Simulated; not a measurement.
# Na6N: a trial structure relaxed, part 2 of 3

Aim: relax a trial structure of Na6N and see where it ends.

DFT PBE, scalar-relativistic, plane waves, PAW.

### 3 A loose first relaxation

The input, input.yaml:

```yaml
crystal:
  lattice:
    - [0.0, 4.12189552, 4.12189552]
    - [4.12189552, 0.0, 4.12189552]
    - [4.12189552, 4.12189552, 0.0]
  atoms:
    - { symbol: Na, position: [0.73949562, 0.26050438, 0.26050438] }
    - { symbol: Na, position: [0.26050438, 0.73949562, 0.73949562] }
    - { symbol: Na, position: [0.26050438, 0.73949562, 0.26050438] }
    - { symbol: Na, position: [0.73949562, 0.26050438, 0.73949562] }
    - { symbol: Na, position: [0.26050438, 0.26050438, 0.73949562] }
    - { symbol: Na, position: [0.73949562, 0.73949562, 0.26050438] }
    - { symbol: "N", position: [0.5, 0.5, 0.5] }
basis:
  ecutwfc: 420
kpoints:
  mp_grid: { grid: [4, 4, 4] }
hamiltonian:
  xc: pbe
scf:
  occupations: { method: gaussian, width: 0.1 }
  lower_state_search: "off"
output:
  forces: true
  stress: true
  eigenvalues: true
relax:
  adjacent_minimum: "off"
  f_tol: 0.04
  max_steps: 70
  cell: { stress_tol: 0.4 }
```

Launch:

```
$ dft run input.yaml --threads 1 --pin off --max-ram 2048MiB --backend cpu --events-out ev --progress --plain --runs-dir out
```

Log:

```text
Warning: RAYON_NUM_THREADS=1 ignored (pool sized by the plan → 1); use --threads N
Engine: dft, aarch64-unknown-linux-gnu
Pseudopotentials: kind: paw
Pseudopotential: Na, paw, valence charge 9, recommended cutoff 420 eV (normal), Na.paw
Pseudopotential: N, paw, valence charge 5, recommended cutoff 420 eV (normal), N.paw
Functional definition: PBE
  parameter kappa = 0.804
  parameter beta = 0.06672455060314922
  exchange = pbe_x(kappa = kappa, mu = beta*pi^2/3)
  correlation = pbe_c(beta = beta)
Crystal: 7 atoms, lattice volume = 140.062 Å³
Basis set: ecut = 420 eV, 2733 PW (Γ), exchange–correlation on 80×80×80 points (8 copies of the dense FFT grid, shifted against one another)
Bands: 37, of which v1, the nominal top of the filled ones, is band 30 counted from 1 (29 counted from 0)
Symmetry: 48 space group operations
Space group: Fm-3m (ITA 225), of the structure as read, at distance tolerance 5.2e-5 Å
k-points: 8 of 64
Non-local potential: Na, projectors of the file, l = 0: 3, l = 1: 2, l = 2: 1
Non-local potential: N, projectors of the file, l = 0: 2, l = 1: 2, l = 2: 1
PAW form: soft (Blöchl's): semilocal exchange-correlation on the pseudo side does not see the compensation charge
PAW one-centre angular grid: Na, 110 points (default); XC on 64 Gauss nodes
PAW one-centre angular grid: N, 110 points (default); XC on 64 Gauss nodes
Initial density: superposition of atomic densities (neutral atoms: chi_scale 0, normalization atom), corrected by the library's trained network
Initial wavefunctions: pseudopotential atomic-orbital guess
Functional: x = pbe(κ = 0.804, μ = 0.2195149727645171), c = pbe(β = 0.06672455060314922)
SCF iter   1: F=—  HF=-9297.253359 eV  |F-HF|=—  |Δ(HF+E_count)|=         —  Δρ=6.79e-3  dr2=8.64e-2  ethr=1.77e-3  ⟨swp⟩=6.2  Hψ=1113  notcnv=0
preconditioner: auto → Resta (q_TF=auto, 2.362 Å⁻¹)  ε∞=4.8  [insulator: Δε(μ)=0.227 eV  Ē_g=4.806 eV  σ=0.100 eV  W_gap=0.68  n_scr=26 (ndim 8)  ℏωp=9.4 eV  f_vac=0.000  D(μ)=2.25/eV (n_scr^D=14)  ε∞_Penn≈4.8]
SCF iter   2: F=—  HF=-9297.236593 eV  |F-HF|=—  |Δ(HF+E_count)|=   1.68e-2  Δρ=3.38e-3  dr2=2.36e-2  ethr=1.47e-4  ⟨swp⟩=1.0  Hψ=360  notcnv=0
SCF iter   3: F=—  HF=-9297.231861 eV  |F-HF|=—  |Δ(HF+E_count)|=   4.73e-3  Δρ=8.02e-4  dr2=6.42e-4  ethr=3.99e-5  ⟨swp⟩=2.0  Hψ=324  notcnv=0
SCF iter   4: F=—  HF=-9297.231755 eV  |F-HF|=—  |Δ(HF+E_count)|=   1.05e-4  Δρ=2.55e-4  dr2=8.62e-5  ethr=1.09e-6  ⟨swp⟩=2.0  Hψ=514  notcnv=0
SCF iter   5: F=—  HF=-9297.231792 eV  |F-HF|=—  |Δ(HF+E_count)|=   3.64e-5  Δρ=1.02e-4  dr2=1.12e-5  ethr=1.46e-7  ⟨swp⟩=2.1  Hψ=483  notcnv=0
SCF iter   6: F=—  HF=-9297.231793 eV  |F-HF|=—  |Δ(HF+E_count)|=   1.72e-6  Δρ=5.22e-5  dr2=2.41e-6  ethr=1.90e-8  ⟨swp⟩=2.0  Hψ=516  notcnv=0
SCF iter   7: F=—  HF=-9297.231792 eV  |F-HF|=—  |Δ(HF+E_count)|=   1.08e-6  Δρ=1.11e-5  dr2=1.09e-7  ethr=4.08e-9  ⟨swp⟩=2.0  Hψ=463  notcnv=0
SCF iter   8: F=-9297.231792 eV  HF=-9297.231792 eV  |F-HF|=1.44e-10  |Δ(HF+E_count)|=   5.07e-8  Δρ=5.51e-7  dr2=4.12e-10  ethr=1.69e-10  ⟨swp⟩=8.8  Hψ=1178  notcnv=0
SCF 1 converged in 8 iterations: F = -9297.231792 eV  dr2 = 4.12e-10
relax step   1: F+E_penalty+E_count = -9297.23179222 eV  Δ(F+E_penalty+E_count) = +0.000e0 eV  max|allowed force component| = 2.488e0 eV/Å  Δτ_max = 0.0000 Å  P = +20.064 GPa  Ω = 140.062 Å³  (8 SCF iters, dr2 threshold 1.00e-7 eV, accepted)
Crystal: 7 atoms, lattice volume = 161.517 Å³
Basis set: ecut = 420 eV, 3143 PW (Γ), exchange–correlation on 80×80×80 points (8 copies of the dense FFT grid, shifted against one another)
Initial density: handed on by an earlier stage of this run
Initial wavefunctions: those handed on with the density
SCF iter   1: F=—  HF=-9299.489504 eV  |F-HF|=—  |Δ(HF+E_count)|=         —  Δρ=2.88e-2  dr2=2.69e0  ethr=3.10e-3  ⟨swp⟩=5.6  Hψ=973  notcnv=0
preconditioner: auto → Resta (q_TF=auto, 2.307 Å⁻¹)  ε∞=5.4  [insulator: Δε(μ)=0.230 eV  Ē_g=4.158 eV  σ=0.100 eV  W_gap=0.75  n_scr=26 (ndim 8)  ℏωp=8.8 eV  f_vac=0.000  D(μ)=4.87/eV (n_scr^D=26)  ε∞_Penn≈5.4]
SCF iter   2: F=—  HF=-9299.271830 eV  |F-HF|=—  |Δ(HF+E_count)|=   2.18e-1  Δρ=1.24e-2  dr2=4.71e-1  ethr=3.10e-3  ⟨swp⟩=1.5  Hψ=367  notcnv=0
SCF iter   3: F=—  HF=-9299.223708 eV  |F-HF|=—  |Δ(HF+E_count)|=   4.81e-2  Δρ=1.34e-3  dr2=5.36e-3  ethr=7.99e-4  ⟨swp⟩=2.0  Hψ=334  notcnv=0  defer=4
SCF iter   4: F=—  HF=-9299.224343 eV  |F-HF|=—  |Δ(HF+E_count)|=   6.34e-4  Δρ=3.77e-4  dr2=2.96e-4  ethr=9.08e-6  ⟨swp⟩=1.9  Hψ=368  notcnv=0  defer=5
SCF iter   5: F=—  HF=-9299.224342 eV  |F-HF|=—  |Δ(HF+E_count)|=   5.31e-7  Δρ=1.25e-4  dr2=5.03e-5  ethr=5.01e-7  ⟨swp⟩=3.0  Hψ=481  notcnv=0  defer=6
SCF iter   6: F=—  HF=-9299.224339 eV  |F-HF|=—  |Δ(HF+E_count)|=   2.79e-6  Δρ=4.10e-5  dr2=6.34e-6  ethr=8.52e-8  ⟨swp⟩=1.6  Hψ=299  notcnv=0  defer=6
SCF iter   7: F=-9299.224339 eV  HF=-9299.224339 eV  |F-HF|=1.45e-7  |Δ(HF+E_count)|=   3.87e-7  Δρ=6.83e-6  dr2=2.01e-7  ethr=1.19e-9  ⟨swp⟩=7.6  Hψ=1200  notcnv=0
SCF 2 converged in 7 iterations: F = -9299.224339 eV  dr2 = 2.01e-7
relax step   2: F+E_penalty+E_count = -9299.22433871 eV  Δ(F+E_penalty+E_count) = -1.993e0 eV  max|allowed force component| = 1.446e0 eV/Å  Δτ_max = 0.0019 Å  P = +10.983 GPa  Ω = 161.517 Å³  energy of the carried Pulay correction = -8.522e-3 eV  (7 SCF iters, dr2 threshold 7.00e-7 eV, accepted)
Crystal: 7 atoms, lattice volume = 185.681 Å³
Basis set: ecut = 420 eV, 3695 PW (Γ), exchange–correlation on 80×80×80 points (8 copies of the dense FFT grid, shifted against one another)
SCF iter   1: F=—  HF=-9300.898017 eV  |F-HF|=—  |Δ(HF+E_count)|=         —  Δρ=3.30e-2  dr2=4.38e0  ethr=3.10e-3  ⟨swp⟩=5.6  Hψ=1012  notcnv=0
preconditioner: auto → LDOS  [insulator: Δε(μ)=0.248 eV  Ē_g=3.776 eV  σ=0.100 eV  W_gap=0.68  n_scr=26 (ndim 8)  ℏωp=8.2 eV  f_vac=0.016  D(μ)=4.11/eV (n_scr^D=26)  ε∞_Penn≈5.7  β→1.0]
SCF iter   2: F=—  HF=-9300.475064 eV  |F-HF|=—  |Δ(HF+E_count)|=   4.23e-1  Δρ=9.65e-3  dr2=2.34e-1  ethr=3.10e-3  ⟨swp⟩=2.0  Hψ=399  notcnv=0  defer=4
SCF iter   3: F=—  HF=-9300.488414 eV  |F-HF|=—  |Δ(HF+E_count)|=   1.33e-2  Δρ=1.96e-3  dr2=8.03e-3  ethr=3.97e-4  ⟨swp⟩=2.0  Hψ=370  notcnv=0  defer=14
SCF iter   4: F=—  HF=-9300.487368 eV  |F-HF|=—  |Δ(HF+E_count)|=   1.05e-3  Δρ=9.09e-4  dr2=1.20e-3  ethr=1.36e-5  ⟨swp⟩=2.0  Hψ=517  notcnv=0  defer=14
SCF iter   5: F=—  HF=-9300.487205 eV  |F-HF|=—  |Δ(HF+E_count)|=   1.63e-4  Δρ=2.01e-4  dr2=6.74e-5  ethr=2.04e-6  ⟨swp⟩=2.0  Hψ=515  notcnv=0  defer=14
SCF iter   6: F=—  HF=-9300.487080 eV  |F-HF|=—  |Δ(HF+E_count)|=   1.26e-4  Δρ=5.60e-5  dr2=8.12e-6  ethr=1.14e-7  ⟨swp⟩=2.0  Hψ=479  notcnv=0  defer=9
SCF iter   7: F=-9300.487086 eV  HF=-9300.487086 eV  |F-HF|=6.08e-8  |Δ(HF+E_count)|=   6.11e-6  Δρ=1.02e-5  dr2=2.54e-7  ethr=1.19e-9  ⟨swp⟩=7.1  Hψ=1151  notcnv=0
SCF 3 converged in 7 iterations: F = -9300.487086 eV  dr2 = 2.54e-7
relax step   3: F+E_penalty+E_count = -9300.48708570 eV  Δ(F+E_penalty+E_count) = -1.263e0 eV  max|allowed force component| = 3.572e-1 eV/Å  Δτ_max = 0.0329 Å  P = +4.133 GPa  Ω = 185.681 Å³  energy of the carried Pulay correction = -1.679e-2 eV  (7 SCF iters, dr2 threshold 7.00e-7 eV, accepted)
[... 11 lines left out ...]
relax step   4: F+E_penalty+E_count = -9300.76576301 eV  Δ(F+E_penalty+E_count) = -2.787e-1 eV  max|allowed force component| = 2.694e-1 eV/Å  Δτ_max = 0.0415 Å  P = +0.521 GPa  Ω = 212.206 Å³  energy of the carried Pulay correction = -2.459e-2 eV  (6 SCF iters, dr2 threshold 7.00e-7 eV, accepted)
[... 11 lines left out ...]
relax step   5: F+E_penalty+E_count = -9300.79815958 eV  Δ(F+E_penalty+E_count) = -3.240e-2 eV  max|allowed force component| = 3.790e-3 eV/Å  Δτ_max = 0.0364 Å  P = +0.020 GPa  Ω = 211.957 Å³  energy of the carried Pulay correction = -2.452e-2 eV  (7 SCF iters, dr2 threshold 7.00e-7 eV, accepted)
[... 14 lines left out ...]
relax step   6: F+E_penalty+E_count = -9301.05347298 eV  Δ(F+E_penalty+E_count) = -2.553e-1 eV  max|allowed force component| = 1.111e-2 eV/Å  Δτ_max = 0.0000 Å  P = +1.623 GPa  Ω = 211.957 Å³  stress off target by 1.62e0 GPa  SCF on the basis re-selected at this cell (its energy is not comparable with the rows above)  (9 SCF iters)
[... 12 lines left out ...]
relax step   7: F+E_penalty+E_count = -9301.17757194 eV  Δ(F+E_penalty+E_count) = -1.241e-1 eV  max|allowed force component| = 1.208e-2 eV/Å  Δτ_max = 0.0333 Å  P = +0.569 GPa  Ω = 231.580 Å³  energy of the carried Pulay correction = -8.039e-3 eV  (6 SCF iters, dr2 threshold 7.00e-7 eV, accepted)
[... 11 lines left out ...]
relax step   8: F+E_penalty+E_count = -9301.17923253 eV  Δ(F+E_penalty+E_count) = -1.661e-3 eV  max|allowed force component| = 3.837e-2 eV/Å  Δτ_max = 0.0510 Å  P = -0.240 GPa  Ω = 255.885 Å³  energy of the carried Pulay correction = -2.238e-2 eV  (6 SCF iters, dr2 threshold 7.00e-7 eV, accepted)
[... 12 lines left out ...]
relax step   9: F+E_penalty+E_count = -9301.19493834 eV  Δ(F+E_penalty+E_count) = -1.571e-2 eV  max|allowed force component| = 6.390e-3 eV/Å  Δτ_max = 0.0215 Å  P = -0.004 GPa  Ω = 246.841 Å³  energy of the carried Pulay correction = -1.728e-2 eV  (7 SCF iters, accepted)
Basis set: ecut = 420 eV, 4909 PW (Γ), exchange–correlation on 96×96×96 points (8 copies of the dense FFT grid, shifted against one another)
iter 1 solved again at ethr=5.52e-7 eV; its pass at ethr=3.10e-3 eV (dr2=3.26e-4 eV) is discarded
SCF iter   1: F=—  HF=-9301.181477 eV  |F-HF|=—  |Δ(HF+E_count)|=         —  Δρ=7.55e-4  dr2=7.01e-4  ethr=5.52e-7  ⟨swp⟩=2.6  Hψ=1829  notcnv=0
eigensolver tolerance schedule calibrated: the retry pair's looser diagonalisation under-reported the residual by θ = 0.54 (0.14/decade); ethr = c·dr2/N_el runs at the constant in force after the calibration composes with the one it found (an armed cap, an earlier calibration), c = 4.9e-2
preconditioner: auto → LDOS  [metal: Δε(μ)=0.105 eV  Ē_g=3.509 eV  σ=0.100 eV  W_gap=0.44  n_scr=50 (ndim 8)  ℏωp=7.1 eV  f_vac=0.062  D(μ)=3.62/eV (n_scr^D=14)  β→1.0]
SCF iter   2: F=—  HF=-9301.213571 eV  |F-HF|=—  |Δ(HF+E_count)|=   3.21e-2  Δρ=4.50e-4  dr2=9.95e-4  ethr=5.52e-7  ⟨swp⟩=3.4  Hψ=520  notcnv=0
SCF iter   3: F=—  HF=-9301.213262 eV  |F-HF|=—  |Δ(HF+E_count)|=   3.10e-4  Δρ=1.17e-4  dr2=6.49e-5  ethr=5.52e-7  ⟨swp⟩=2.0  Hψ=337  notcnv=0
SCF iter   4: F=—  HF=-9301.213378 eV  |F-HF|=—  |Δ(HF+E_count)|=   1.16e-4  Δρ=3.49e-5  dr2=7.76e-6  ethr=5.40e-8  ⟨swp⟩=2.0  Hψ=331  notcnv=0
SCF iter   5: F=—  HF=-9301.213322 eV  |F-HF|=—  |Δ(HF+E_count)|=   5.57e-5  Δρ=1.24e-5  dr2=1.64e-6  ethr=6.45e-9  ⟨swp⟩=2.0  Hψ=331  notcnv=0
SCF iter   6: F=—  HF=-9301.213322 eV  |F-HF|=—  |Δ(HF+E_count)|=   1.06e-7  Δρ=5.09e-6  dr2=2.31e-7  ethr=1.36e-9  ⟨swp⟩=2.0  Hψ=325  notcnv=0
SCF iter   7: F=—  HF=-9301.213322 eV  |F-HF|=—  |Δ(HF+E_count)|=   3.10e-8  Δρ=1.48e-6  dr2=5.08e-9  ethr=1.92e-10  ⟨swp⟩=2.0  Hψ=331  notcnv=0
SCF iter   8: F=-9301.213322 eV  HF=-9301.213322 eV  |F-HF|=9.37e-10  |Δ(HF+E_count)|=   1.76e-9  Δρ=4.94e-7  dr2=2.08e-9  ethr=3.72e-12  ⟨swp⟩=4.4  Hψ=876  notcnv=0
SCF 10 converged in 8 iterations: F = -9301.213322 eV  dr2 = 2.08e-9
relax step  10: F+E_penalty+E_count = -9301.21332188 eV  Δ(F+E_penalty+E_count) = -1.838e-2 eV  max|allowed force component| = 6.786e-3 eV/Å  Δτ_max = 0.0000 Å  P = +0.049 GPa  Ω = 246.841 Å³  stress off target by 4.87e-2 GPa  SCF on the basis re-selected at this cell (its energy is not comparable with the rows above)  (8 SCF iters)
basis re-selected at this cell: Δ(F+E_penalty+E_count) = -1.838e-2 eV, ΔP = +0.053 GPa vs the last step (what re-selecting the basis moved, of the pressure what is left beyond the Pulay correction that the steps carried, after the strain that the cell walked since its last selection, with what the two solves' SCF thresholds leave and, on support functions, any second-order correction that the steps lacked; it is no measure of the basis error at this ecutwfc). The dense FFT grid was sized anew with the basis: this SCF ran on 48×48×48 points, the steps before it on 45×45×45, so part of this shift can come from that change (see relax.cell in the input reference). This SCF's stress stands 4.87e-2 GPa from its target on what of the cell is left free (relax.cell.stress_tol is 4.00e-1 GPa) and its largest allowed force component is 6.79e-3 eV/Å (relax.f_tol is 4.00e-2 eV/Å): within both
SCF converged after 8 iterations
Free energy (F): -9301.213322 eV
Harris-Foulkes:  -9301.213322 eV  (|F-HF|=9.37e-10)
Internal energy: -9301.195412 eV  (E = F + TS)
E sigma→0 (E₀):  -9301.204367 eV
Entropy (-TS):   -0.017910 eV (-2.559 meV/atom)
Fermi energy:    1.411019 eV
--- Per-component energies (eV) ---
  E_band       = -1459.967154
  E_kinetic    = 848.061239
  E_local      = -9721.055591  (includes V_loc(G=0)·N_el)
  E_nonlocal   = 737.438484
  E_hartree    = 3652.263072
  E_xc         = -290.507010
  E_vxc        = -372.344800  (∫ρ·V_xc dr)
  E_paw        = -1704.969365  (= ΣΔE_a)
  E_vpaw       = -256.590364  (= ΣTr[D̂ρ^β])
  E_aug_tail   = -0.000038  (compensation charges beyond the density's cutoff)
  E_ewald      = -2822.426203
  E_smearing   = -0.017910  (= −TS)
  E_closure    = 0.000000  (closes the sum)
  Σ components = -9301.213322   (vs F -9301.213322, Δ=0.00e0)
--- Forces (eV/Å), atoms counted from 1 ---
  atom   1  Na    -0.00678620    -0.00000000     0.00000000
  atom   2  Na     0.00678620     0.00000000     0.00000000
  atom   3  Na    -0.00000000    -0.00678620    -0.00000000
  atom   4  Na     0.00000000     0.00678620     0.00000000
  atom   5  Na    -0.00000000    -0.00000000    -0.00678620
  atom   6  Na     0.00000000     0.00000000     0.00678620
  atom   7  N      0.00000000    -0.00000000    -0.00000000
  max |Σ_I F_I| component: 7.81e-18 eV/Å
--- Stress (GPa, compression-positive) ---
        0.048698       0.000000      -0.000000
        0.000000       0.048698       0.000000
        0.000000       0.000000       0.048698
  P = ⅓ Tr σ = 0.0487 GPa (0.487 kbar)
--- Band table (eV; the first three rows and the last of 8) ---
  k-point 0: bands = ["-51.0805", "-51.0765", "-51.0765", "-51.0765", "-51.0746", "-51.0746", "-23.0609", "-23.0609", "-23.0609", "-23.0485", "-23.0485", "-23.0485", "-23.0341", "-23.0341", "-23.0341", "-23.0169", "-23.0169", "-23.0169", "-22.9875", "-22.9192", "-22.9192", "-22.9192", "-22.8991", "-22.8991", "-10.2334", "-0.9158", "0.1943", "0.1943", "0.1943", "3.1353", "3.1353", "3.1353", "3.5559", "3.7060", "3.7060", "3.7060", "3.8404"]
  k-point 1: bands = ["-51.0802", "-51.0768", "-51.0764", "-51.0764", "-51.0747", "-51.0747", "-23.0590", "-23.0583", "-23.0583", "-23.0495", "-23.0463", "-23.0463", "-23.0354", "-23.0354", "-23.0323", "-23.0194", "-23.0194", "-23.0187", "-22.9825", "-22.9252", "-22.9179", "-22.9179", "-22.9014", "-22.9014", "-10.2319", "-0.8184", "0.1748", "0.1748", "0.3086", "1.8469", "2.9504", "2.9504", "3.0272", "3.7927", "3.7927", "4.7042", "5.1816"]
  k-point 2: bands = ["-51.0799", "-51.0772", "-51.0762", "-51.0762", "-51.0749", "-51.0749", "-23.0567", "-23.0548", "-23.0548", "-23.0511", "-23.0456", "-23.0456", "-23.0352", "-23.0352", "-23.0299", "-23.0228", "-23.0228", "-23.0211", "-22.9760", "-22.9326", "-22.9162", "-22.9162", "-22.9042", "-22.9042", "-10.2304", "-0.6969", "0.1568", "0.1568", "0.5504", "1.0353", "2.7752", "2.7752", "2.9738", "3.8974", "3.8974", "4.5857", "5.6996"]
  k-point 7: bands = ["-51.0797", "-51.0767", "-51.0766", "-51.0766", "-51.0751", "-51.0748", "-23.0563", "-23.0563", "-23.0495", "-23.0446", "-23.0443", "-23.0443", "-23.0367", "-23.0360", "-23.0360", "-23.0271", "-23.0212", "-23.0212", "-22.9729", "-22.9255", "-22.9222", "-22.9222", "-22.9063", "-22.9024", "-10.2294", "-0.2088", "-0.2088", "-0.1838", "0.8360", "1.6857", "1.6857", "1.7134", "3.8099", "3.8099", "4.5666", "4.7089", "6.2734"]
--- Relaxed structure (8 steps of the walk, 8 accepted, 2 SCFs on fresh bases) ---
  F+E_penalty+E_count = -9301.21332188 eV   max|allowed force component| = 6.786e-3 eV/Å   (the final SCF, on the basis selected at the relaxed cell)
  cell:  # Å, volume = 246.8414 Å³
    - [2.4226900238487265e-33, 4.978853336053544, 4.978853336053544]
    - [4.978853336053544, 1.056493692362793e-33, 4.978853336053544]
    - [4.978853336053544, 4.978853336053544, 1.7467572250270195e-33]
  atoms:
    - { symbol: Na, position: [0.7350138334045208, 0.26498616659547924, 0.26498616659547924] }
    - { symbol: Na, position: [0.26498616659547936, 0.7350138334045206, 0.7350138334045206] }
    - { symbol: Na, position: [0.26498616659547924, 0.7350138334045208, 0.26498616659547924] }
    - { symbol: Na, position: [0.7350138334045206, 0.26498616659547936, 0.7350138334045206] }
    - { symbol: Na, position: [0.26498616659547924, 0.26498616659547924, 0.7350138334045208] }
    - { symbol: Na, position: [0.7350138334045206, 0.7350138334045206, 0.26498616659547936] }
    - { symbol: N, position: [0.5, 0.5, 0.5] }
```

Run time: 30 s. Hardware: 1 thread of Arm Neoverse V1, shared host; peak memory 0.44 GiB.

Step by step:

| step | energy from step 1 (eV/cell) | largest force component (eV/Å) | pressure (GPa) | volume (Å³) |
| --- | --- | --- | --- | --- |
| 1 | 0.0000 | 2.4878 | 20.06 | 140.06 |
| 2 | -1.9925 | 1.4460 | 10.98 | 161.52 |
| 3 | -3.2553 | 0.3572 | 4.13 | 185.68 |
| 4 | -3.5340 | 0.2694 | 0.52 | 212.21 |
| 5 | -3.5664 | 0.0038 | 0.02 | 211.96 |
| 6 | -3.8217 | 0.0111 | 1.62 | 211.96 |
| 7 | -3.9458 | 0.0121 | 0.57 | 231.58 |
| 8 | -3.9474 | 0.0384 | -0.24 | 255.89 |
| 9 | -3.9631 | 0.0064 | 0.00 | 246.84 |
| 10 | -3.9815 | 0.0068 | 0.05 | 246.84 |

Step 1 is the start. Steps 6, 10 each repeat the geometry before them on a plane-wave basis chosen anew, so the energy can jump there without any move.

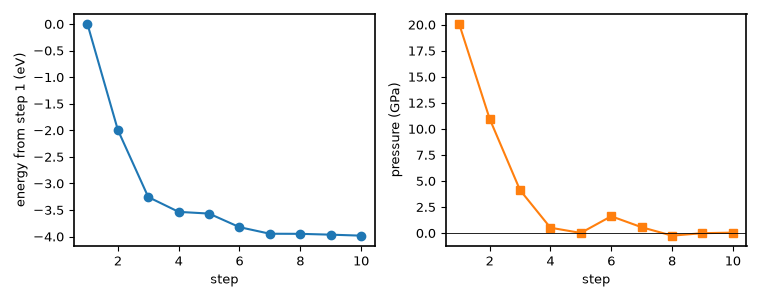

Energy and pressure along the relaxation.

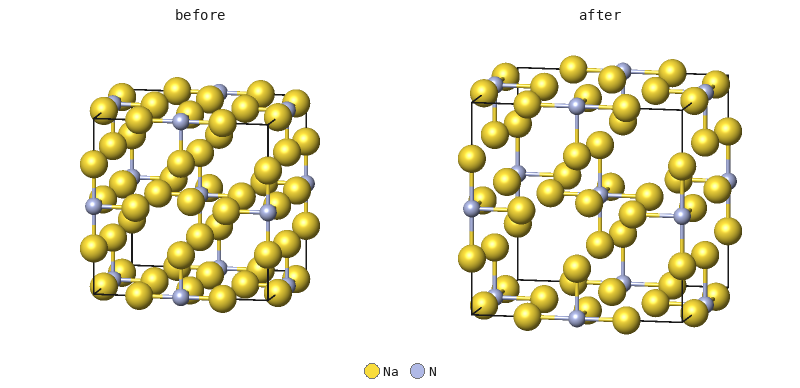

Before and after, at one scale.

Lengths and angles in the start's conventional setting:

|  | before | after | change |
| --- | --- | --- | --- |
| a (Å) | 8.244 | 9.958 | +20.8 % |
| b (Å) | 8.244 | 9.958 | +20.8 % |
| c (Å) | 8.244 | 9.958 | +20.8 % |
| volume (Å³/atom) | 20.01 | 35.26 | +76.2 % |
| shortest distance (Å) | 1.974 | 2.340 | +18.5 % |
| space group (0.01 Å) | Fm-3m | Fm-3m | same |

The run keeps the 48 symmetry operations of the start, so it could not have lowered the symmetry.

(Part 2 of 3 ends here.)
